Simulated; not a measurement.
# Lattice dynamics of LiF (model cell, started as zinc blende), part 2 of 3

Task: relax LiF (model cell, started as zinc blende), then find its harmonic phonons.

DFT PBEsol, scalar-relativistic, plane waves, PAW.

So far. Step 3 (Relaxation): Little changed from the start: no atom moved by 0.005 Å and no cell edge by 0.1 %. The relaxed cell has a = 4.311 Å (conventional setting).

The structure was built from a prototype and need not be the compound's stable phase.

## Step 4: Relaxing to small forces for the phonons

Phonons need a cell at rest on their own settings, so the relaxation is repeated with tight tolerances on forces and stress, using the mesh and the filling of the phonon run that follows.

The input, input.yaml:

```yaml
crystal:
  lattice:
    - [0.0, 2.1556418767, 2.1556418767]
    - [2.1556418767, 0.0, 2.1556418767]
    - [2.1556418767, 2.1556418767, 0.0]
  atoms:
    - { symbol: Li, position: [0.0, 0.0, 0.0] }
    - { symbol: F, position: [0.25, 0.25, 0.25] }
kpoints:
  mp_grid: { grid: [8, 8, 8] }
hamiltonian:
  xc: pbesol
scf:
  occupations: { method: fixed }
output:
  forces: true
  stress: true
  eigenvalues: true
  write_density: true
  write_potential: true
  elf: true
  volumetric_format: npy
relax:
  adjacent_minimum: "off"
  f_tol: 0.001
  max_steps: 60
  cell: { stress_tol: 0.01 }
```

Run with:

```bash
$ dft run input.yaml --threads 4 --pin off --max-ram 7168MiB --backend cpu --events-out ev --progress --plain --runs-dir out
```

Numbers of over 12 decimals in the logs are rounded to 6 here.

The log of the run:

```text
[...]
Crystal: 2 atoms, lattice volume = 20.034 Å³
Basis set: ecut = 420 eV, 387 PW (Γ), exchange–correlation on 48×48×48 points (8 copies of the dense FFT grid, shifted against one another)
Bands: 9, of which v1, the nominal top of the filled ones, is band 5 counted from 1 (4 counted from 0)
Symmetry: 24 space group operations
[...]
k-points: 29 of 512 (time reversal used)
[...]
P = ⅓ Tr σ = -0.0065 GPa (-0.065 kbar)
--- Band table (eV; the first three rows and the last of 29) ---
[...]
--- Relaxed structure (1 steps of the walk, 1 accepted, 1 SCFs on fresh bases) ---
[...]
cell:  # Å, volume = 20.0336 Å³
    - [0.0, 2.1556418767, 2.1556418767]
    - [2.1556418767, 0.0, 2.1556418767]
    - [2.1556418767, 2.1556418767, 0.0]
  atoms:
    - { symbol: Li, position: [0.0, 0.0, 0.0] }
    - { symbol: F, position: [0.250000, 0.250000, 0.250000] }
[key lines of the parts left out:]
SCF converged after 5 iterations
Free energy (F): -1006.491067 eV
Fermi energy:    -1.036325 eV
```

Elapsed: 2.3 s, on 4 threads of Arm Neoverse N1, shared host; peak memory 0.27 GiB; 3.4 s of CPU time.

Little changed from the start: no atom moved by 0.005 Å and no cell edge by 0.1 %.

Numbers from this step:

* pressure: -0.006469 GPa

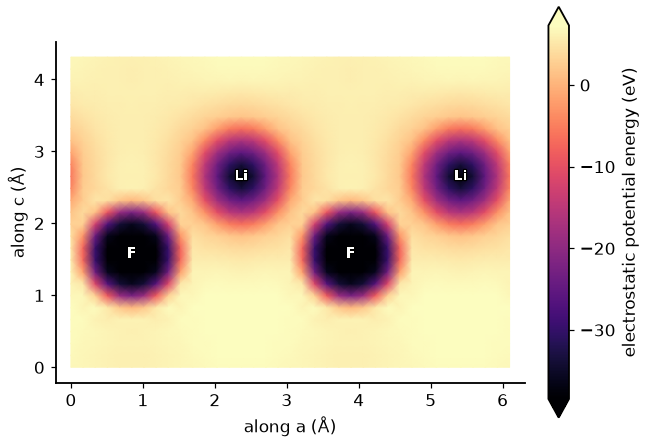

Electrostatic potential energy in the ac plane of a cell with a along [110], b along [-110] and c along [001] of the cube at fractional y = 0.000, with atoms of Li and F within 0.2 Å of it. With pseudopotentials it is smooth inside the atoms' cores, unlike the true potential. The map starts off the cell's origin, so that atoms lie inside it.

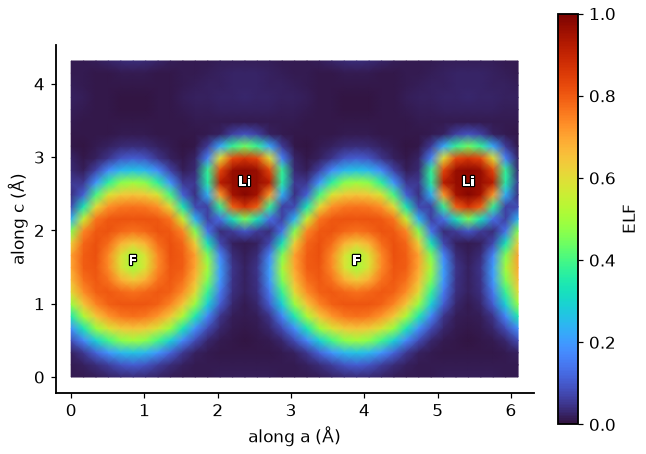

ELF in the ac plane of a cell with a along [110], b along [-110] and c along [001] of the cube at fractional y = 0.000, with atoms of Li and F within 0.2 Å of it. It is the smooth field of the valence electrons, not physical close to the nuclei. The map starts off the cell's origin, so that atoms lie inside it.

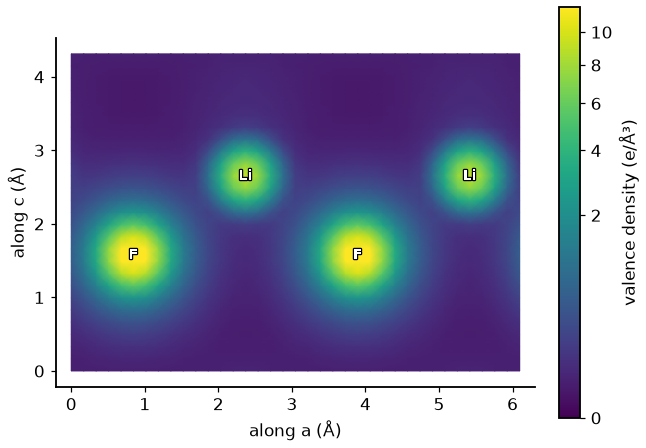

Valence density in the ac plane of a cell with a along [110], b along [-110] and c along [001] of the cube at fractional y = 0.000, with atoms of Li and F within 0.2 Å of it. It is the smooth field of the valence electrons, not physical close to the nuclei. The map starts off the cell's origin, so that atoms lie inside it. The colour scale is stretched toward low values.

The forces vanish by symmetry and the pressure is -0.006 GPa, within the tolerances set. The cell now holds 10.02 Å³/atom.

## Step 5: Linear response at the zone centre

The zone centre comes first: it holds the modes that light can see, as far as symmetry allows. The response to a homogeneous field gives the Born charges and the dielectric tensor, and its change with displacement the Raman tensors.

input.yaml, the sections that differ from step 4:

```yaml
output:
  eigenvalues: true
phonons:
  method: dfpt
  dielectric: true
  rigid_motions: translations
  raman: true
# crystal, kpoints, hamiltonian, scf: as in step 4
# relax: removed
```

The log of the run:

```text
[...]
Crystal: 2 atoms, lattice volume = 20.034 Å³
Basis set: ecut = 420 eV, 387 PW (Γ), exchange–correlation on 48×48×48 points (8 copies of the dense FFT grid, shifted against one another)
Bands: 9, of which v1, the nominal top of the filled ones, is band 5 counted from 1 (4 counted from 0)
Symmetry: 24 space group operations
k-points: 95 of 512 (irreducible under 4 space group operations, time reversal used)
[...]
SCF iter   1: F=—  HF=-1006.497745 eV  |F-HF|=—  |Δ(HF+E_count)|=         —  Δρ=1.28e-2  dr2=2.01e-2  ethr=1.77e-3  ⟨swp⟩=4.0  Hψ=4974  notcnv=0  defer=158
[...]
SCF iter   6: F=-1006.491067 eV  HF=-1006.491067 eV  |F-HF|=8.78e-11  |Δ(HF+E_count)|=   1.15e-8  Δρ=4.70e-7  dr2=3.22e-11  ethr=1.00e-12  ⟨swp⟩=5.0  Hψ=4949  notcnv=0
SCF 1 converged in 6 iterations: F = -1006.491067 eV  dr2 = 3.22e-11
[...]
DFPT response loops at Γ: preconditioner auto → none (the input reference at scf.mixing.eps_inf says where Resta's filter doesn't serve); β = 0.50; Broyden in place of MSR1
── the response to a field inside a basis, on 8×8×8 k-points: an SCF that follows is theirs, and a resumed run solves both again ──
Bands: 6, of which v1, the nominal top of the filled ones, is band 5 counted from 1 (4 counted from 0)
k-points: 60 of 512 (irreducible under 6 space group operations, time reversal used)
[...]
Eigensolver: Dense (60 Hₖ)
SCF iter   1: F=—  HF=-1006.494226 eV  |F-HF|=—  |Δ(HF+E_count)|=         —  Δρ=8.45e-4  dr2=2.14e-5  ethr=1.00e-1
[...]
SCF iter   5: F=-1006.494230 eV  HF=-1006.494230 eV  |F-HF|=3.87e-12  |Δ(HF+E_count)|=   7.43e-9  Δρ=1.69e-7  dr2=4.10e-12  ethr=5.99e-11
SCF 1 converged in 5 iterations: F = -1006.494230 eV  dr2 = 4.10e-12
[...]
SCF converged after 6 iterations
Free energy (F): -1006.491067 eV
[...]
Internal energy: -1006.491067 eV  (E = F + TS)
E sigma→0 (E₀):  -1006.491067 eV
Fermi energy:    -1.036318 eV
[...]
--- Band table (eV; the first three rows and the last of 95) ---
[...]
--- Phonons (Γ-DFPT): 2 representative perturbations + reference, on 95 of 512 k-points (Σ response iterations 7) ---
  k mesh reduced under 4 symmetry operations, with k and −k counted as one. Each operation leaves every solved perturbation unchanged. A smaller set is not considered because the run solves the response to a homogeneous field
  ASR residual: 3.600e-5 → 0.000e0 eV/Å²; symmetrization residual: 8.101e-7 eV/Å²
  ASR residual per site (eV/Å²): 3.51e-5 3.60e-5
  Γ frequencies (cm⁻¹): 0.00 0.00 0.00 430.90 430.90 430.90
  ε∞ (high-frequency dielectric tensor):
        1.904295     0.000000    -0.000000
       -0.000000     1.904295     0.000000
        0.000000    -0.000000     1.904295
  ε⁰ (static dielectric tensor: ions relaxed, cell fixed):
        4.424884     0.000000     0.000000
        0.000000     4.424884    -0.000000
        0.000000    -0.000000     4.424884
  ε⁰ − ε∞ (ionic part):
        2.520589     0.000000     0.000000
        0.000000     2.520589    -0.000000
        0.000000    -0.000000     2.520589
  softest optical mode at Γ: 430.90 cm⁻¹; the repairs (sum rule, projections) moved no ω² at Γ by more than (1.25 cm⁻¹)²
  Born effective charges Z* (e; rows j = field, columns β = displacement):
    site 0:
         0.98416   -0.00000    0.00000
         0.00000    0.98416   -0.00000
        -0.00000   -0.00000    0.98416
    site 1:
        -0.98416    0.00000   -0.00000
        -0.00000   -0.98416    0.00000
         0.00000    0.00000   -0.98416
  Z* charge neutrality: 1.450e-5 e pre-enforcement
  k-mesh period / interband length: 24.4 Å / 0.77 Å = 31.85 at k = (0.0000, 0.0000, 0.0000), direct gap 7.675 eV — 14 or more, which is no proof of convergence
  Raman tensors (in the event stream and the table raman_tensors.tsv): an entry may err by 6.8e-4 Å², one of the second-order susceptibility by 3.1e-3 pm/V (basis, points and sum rule); their sum over the sites missed zero by 2.864e-8 Å² ahead of its enforcement
  optical modes at Γ without the LO–TO term, one row a degenerate level:
      ω (cm⁻¹)  modes    IR ((D/Å)²/amu)  static Raman (Å⁴/amu)  depolarisation
        430.90      3            13.1881                 0.3465           0.750
  optical modes at Γ + LO–TO along q̂ = [1.0000, 0.0000, 0.0000]:
      ω (cm⁻¹)  modes    IR ((D/Å)²/amu)  static Raman (Å⁴/amu)  depolarisation
        430.90      2             8.7921                 0.2310           0.750
        656.85      1             4.3960                 0.0126           0.750
  optical modes at Γ + LO–TO along q̂ = [0.0000, 1.0000, 0.0000]:
      ω (cm⁻¹)  modes    IR ((D/Å)²/amu)  static Raman (Å⁴/amu)  depolarisation
        430.90      2             8.7921                 0.2310           0.750
        656.85      1             4.3960                 0.0126           0.750
  optical modes at Γ + LO–TO along q̂ = [0.0000, 0.0000, 1.0000]:
      ω (cm⁻¹)  modes    IR ((D/Å)²/amu)  static Raman (Å⁴/amu)  depolarisation
        430.90      2             8.7921                 0.2310           0.750
        656.85      1             4.3960                 0.0126           0.750
```

Elapsed: 41 s, on 4 threads; peak memory 0.49 GiB.

The column dr2 measures how far the density is from self-consistency, as an energy; F and HF (Harris–Foulkes) agree once it is small.

This step gave:

| Quantity | Value |
| --- | --- |
| sum-rule residual before enforcement | 3.60e-5 eV/Å² |
| miss of the charge sum rule | 1.45e-5 e |
| point group | -43m |
| highest optical mode at the zone centre (no LO-TO term) | 430.9 cm⁻¹ |
| lowest optical zone-centre mode | 430.9 cm⁻¹ |
| mean high-frequency dielectric constant | 1.904 |
| largest Born charge (third of the trace) | 0.9842 e |
| mean static dielectric constant | 4.425 |
| top of the zone-centre spectrum with the field | 656.9 cm⁻¹ |

Without the LO-TO term. Patterns of degenerate modes are one choice out of their space. Modes at Γ, with each element's share of the kinetic energy:

| mode | frequency (cm⁻¹) | symmetry | Li % | F % |
| --- | --- | --- | --- | --- |
| 1 | 0.0 | acoustic | 27 | 73 |
| 2 | 0.0 | acoustic | 27 | 73 |
| 3 | 0.0 | acoustic | 27 | 73 |
| 4 | 430.9 | T2 | 73 | 27 |
| 5 | 430.9 | T2 | 73 | 27 |
| 6 | 430.9 | T2 | 73 | 27 |

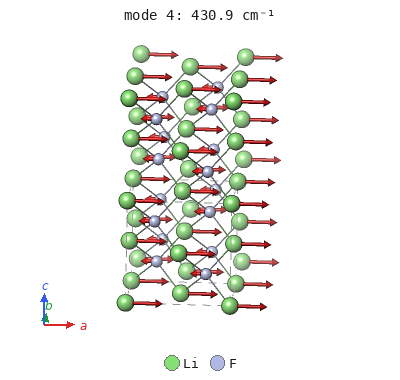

Displacement patterns of mode 4 at Γ; arrows are exaggerated. Bonds to atoms that aren't drawn are left out. 1×2×2 conventional cells are drawn. Some periodic images of atoms are drawn too.

Optical modes at the zone centre, without and with the macroscopic field of the longitudinal modes; each column is sorted by frequency, so a row need not hold one and the same mode. Modes with and without the field, by row:

| rank among optical modes | no field (cm⁻¹) | q along (1, 0, 0) (cm⁻¹) |
| --- | --- | --- |
| 1 | 430.9 | 430.9 |
| 2 | 430.9 | 430.9 |
| 3 | 430.9 | 656.9 |

Born charge (rows field, columns displacement) (e), principal values of the symmetric part by kind of site:

| atom | atoms with these values | low | middle | high | mean |
| --- | --- | --- | --- | --- | --- |
| Li1 | 1 | 0.9842 | 0.9842 | 0.9842 | 0.9842 |
| F2 | 1 | -0.9842 | -0.9842 | -0.9842 | -0.9842 |

In full for Li1:

```
0.9842 0.0000 0.0000
0.0000 0.9842 0.0000
0.0000 0.0000 0.9842
```

High-frequency dielectric tensor:

```
1.90 0.00 0.00
0.00 1.90 0.00
0.00 0.00 1.90
```

Static dielectric tensor (ions relaxed, fixed cell):

```
4.42 0.00 0.00
0.00 4.42 0.00
0.00 0.00 4.42
```

Transverse modes. Lines of the infrared spectrum (strongest = 100):

| position (cm⁻¹) | label | relative intensity |
| --- | --- | --- |
| 431 | T2 | 100 |

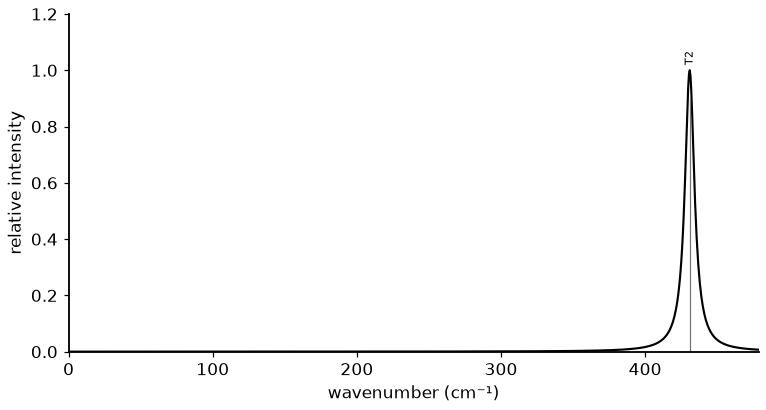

The infrared spectrum, broadened with Lorentzians of width 8 cm⁻¹; bars mark the lines.

Activity x (w_L - w)^4 (n + 1)/w, 532 nm, 300 K; modes without the macroscopic field alone. Raman lines, with heights relative to the strongest:

| position (cm⁻¹) | label | relative intensity |
| --- | --- | --- |
| 431 | T2 | 100 |

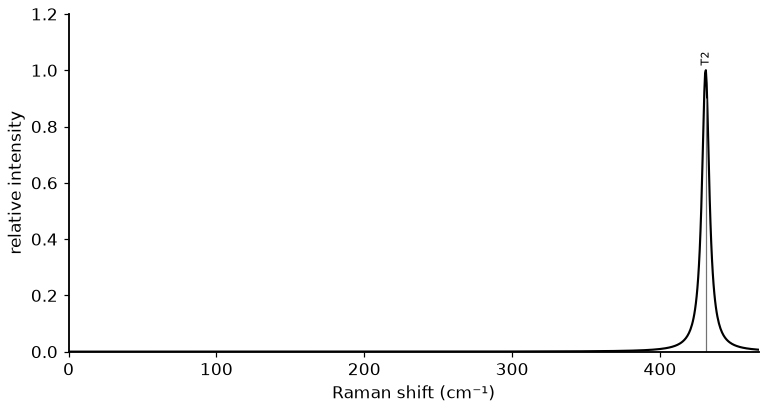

The Raman spectrum, broadened with Lorentzians of width 6 cm⁻¹; bars mark the lines.

Static second-order susceptibility (pm/V), twice the coefficient d of second-harmonic generation. Second order susceptibility, by row:

| field along | xx | yy | zz | yz | xz | xy |
| --- | --- | --- | --- | --- | --- | --- |
| x | 0 | 0 | 0 | -0.75 | 0 | 0 |
| y | 0 | 0 | 0 | 0 | -0.75 | 0 |
| z | 0 | 0 | 0 | 0 | 0 | -0.75 |

Before it was imposed, the acoustic sum rule was missed by 3.6e-5 eV/Å² and the charge sum rule by 1.4e-5 e. Small misses are needed for a sound result but don't prove that mesh and cutoff are converged. The lowest optical mode is real, 431 cm⁻¹.

[end of part 2 of 3]

[Logs are printed without paths, hosts, clocks, repeated set-up lines and the standing remarks that a program may print on its own settings, such as how far it seeks lower states.]

[Hosts, paths, dates, database ids (printed as entryN), source tags and the programs' standing remarks are cut or masked in the printed files.]
